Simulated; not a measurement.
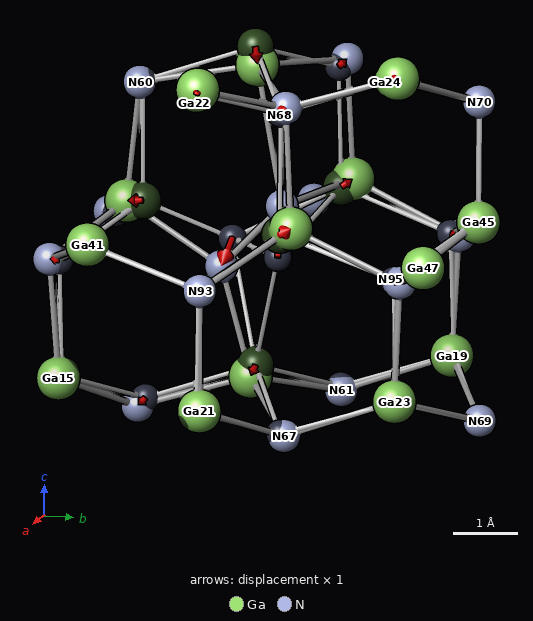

This is a relaxation of a defect cell of composition Ga48N49 (cell charge −3). The starting structure is drawn faded, the final one solid; red arrows show the displacements, at their true length.

Style: ball-and-stick. Shown: the atoms within 4.2 Å of the atom that moves most (axes of the cell of the calculation (origin shifted)), slightly off an axis.

These are results of DFT, PBEsol, PAW, plane waves, not measurements. Settings: plane-wave cutoff 420 eV; k-point mesh 1 × 1 × 1; mesh shifted by (0.25, 0.25, 0.25); no spin polarisation; atoms relaxed in a fixed cell; force threshold 0.03 eV/Å; at most 80 steps.

What happened in the run?

Over 16 geometry steps the energy falls by 12.939 eV per cell of the calculation. The largest force component goes from 46 to 0.012 eV/Å. The atom that moves furthest is an N atom (0.90 Å roughly along [−1 0 1]). Largest moves by element: N 0.90 Å, Ga 0.30 Å. The cell doesn't change. Among the contacts that change: Ga–N 3.341 → 2.299 Å, Ga–N 2.072 → 2.843 Å, Ga–N 1.945 → 2.644 Å, Ga–N 1.260 → 1.850 Å. New bonds form, among them: Ga–N (3.34 → 2.30 Å). Bonds break, among them: Ga–N (1.95 → 2.64 Å). Bond angles that change, for instance: Ga–N–N 68.8° → 121.2°, Ga–N–N 56.2° → 106.6°, Ga–N–N 142.0° → 105.8°. The run may lie on a higher electronic state than the lowest, so the end point isn't shown to be the ground-state structure. Cost: 15 s on 1 × NVIDIA GB200 with 8 threads of Arm Neoverse-V2, peak memory 2 GiB.

Limits of the set-up: the cell is charged, on a uniform background, and energies carry no finite-size correction.
